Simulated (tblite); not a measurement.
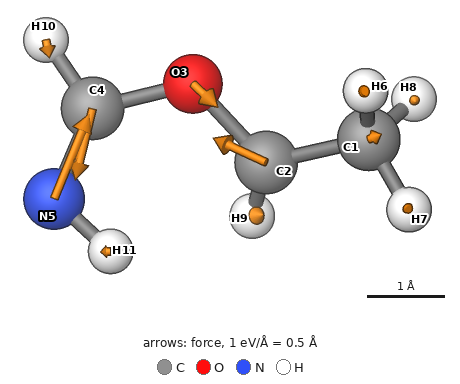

Starting geometry of C$_{3}$H$_{6}$NO (multiplicity 2) with the computed forces as orange arrows. The picture is a ball-and-stick view, seen face on.

Level of theory: GFN2-xTB geometry optimisation, gas phase in tblite. 

Question: Is this structure relaxed? If not, where do the atoms go?

Answer: It isn't relaxed: the largest force vector, on N5, is 2.42 eV/Å. The final displacements have little in common with the starting forces (cosine between the two patterns 0.16). After 94 geometry steps the energy has fallen by 5.50 kcal/mol. The atom that moves furthest after the best rigid fit is H11 (0.89 Å). Largest moves by element: H 0.89 Å, N 0.46 Å, O 0.37 Å, C 0.15 Å. Among the contacts that change: C2–O3 1.405 → 1.343 Å, C4–N5 1.292 → 1.259 Å, C2–H9 1.097 → 1.078 Å, C1–C2 1.465 → 1.476 Å. Among the angles between lasting bonds that change: O3–C2–H9 111.4° → 120.2°, C4–N5–H11 110.3° → 116.2°, O3–C4–N5 126.4° → 131.5°. Groups turn about C2–O3 by about 35°.

The GFN2-xTB geometry optimisation behind this (11 atoms in its input) needed 0.34 s of wall time on one thread of Arm Neoverse V1, with a peak memory of 0.17 GiB. The host was shared, so the time is rough.
